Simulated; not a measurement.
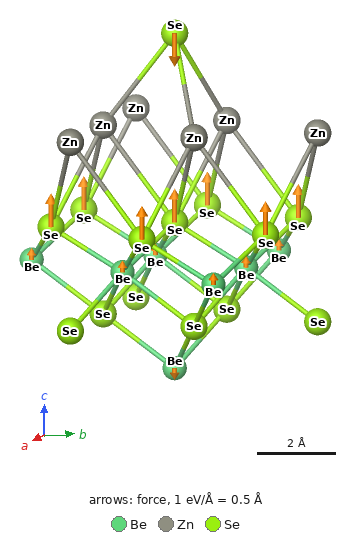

Starting geometry of crystalline Be₂ZnSe₃ (a generated structure, set up in P6_3/mmc) (coarse preliminary run) with the computed forces as orange arrows. A ball-and-stick model of the atoms within 5.0 Å of the atom that moves most (axes of the cell of the calculation), seen slightly off an axis.

Computed with DFT PBE, scalar-relativistic, plane waves, PAW. (plane-wave cutoff 420 eV; k-point mesh 6 × 6 × 1; occupations gaussian; smearing width 0.1 eV; no spin polarisation; cell and atoms relaxed; force threshold 0.04 eV/Å; at most 70 steps)

**What follows when this structure is relaxed?**

It isn't relaxed: the largest force vector, on Se atoms, is 1.76 eV/Å. The atoms end up moving mostly along the starting forces (cosine between the two patterns 1.00). The largest moves relative to the cell, 0.50 Å, are those of Se atoms. Largest moves by element: Se 0.50 Å, Be 0.20 Å. Zn stays in place. The volume changes by +5.6 %, with a = b 3.318 → 3.558 Å (+7.2 %), c 19.746 → 18.133 Å (−8.2 %). Among the contacts that change: Se–Zn 3.128 → 2.712 Å, Se–Se 3.121 → 3.443 Å, Be–Se 2.216 → 2.444 Å, Be–Se 2.344 → 2.508 Å. Among the angles between lasting bonds that change: Se–Be–Se 97.0° → 93.4°, Be–Se–Be 97.0° → 93.4°, Se–Be–Se 175.0° → 177.8°. The space group stays P6_3/mmc (No. 194). Over 8 accepted moves (10 points after the start) the energy falls by 3.187 eV per cell of the calculation. Largest force component: 1.8 eV/Å at the start, 0.0054 eV/Å at the end. Pressure: 12.44 GPa at the start and 0.01 GPa at the end. The line search rejected the trial step at point 6 of the run, counted from 0. The SCF was repeated once at an unchanged geometry on a basis and grid sized afresh for the cell, which shifted the energy by 3.2 meV per cell of the calculation at most. Cost: 28 s on 1 thread of AMD EPYC 9R45 96-Core Processor (Zen 5) (shared host), peak memory 0.57 GiB.
